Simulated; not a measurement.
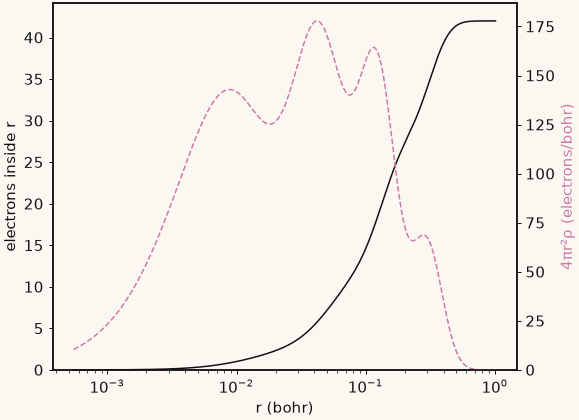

System: U⁵⁰⁺ (Z = 92, 42 electrons), configuration [Kr] 4d6 (4d3/2: 4, 4d5/2: 2). The calculation used the in-house radial solver at this level: Dirac Kohn-Sham, PBE, spin-unpolarised, spherical densities, point nucleus.

```
Z 92
configuration [Kr] 4d6
relativity Dirac
functional pbe,pbe
spin unpolarised
j_filling energy
nucleus point
c 137.035999084
```

The plot shows the number of electrons inside radius r (solid) and the radial density 4πr²ρ (dashed).

**What does the plot show?**

The count levels off at 42 electrons. Half of them lie within 0.140 bohr, 90 % within 0.363 bohr and 99 % within 0.520 bohr. The radial density has minima at 0.0180, 0.0749 and 0.232 bohr, where the count stands at 2.1, 10.9 and 29.4; these part the shells that the density resolves.

Time and hardware: the run behind this took 0.1 s (wall time) on one thread (processor not recorded).
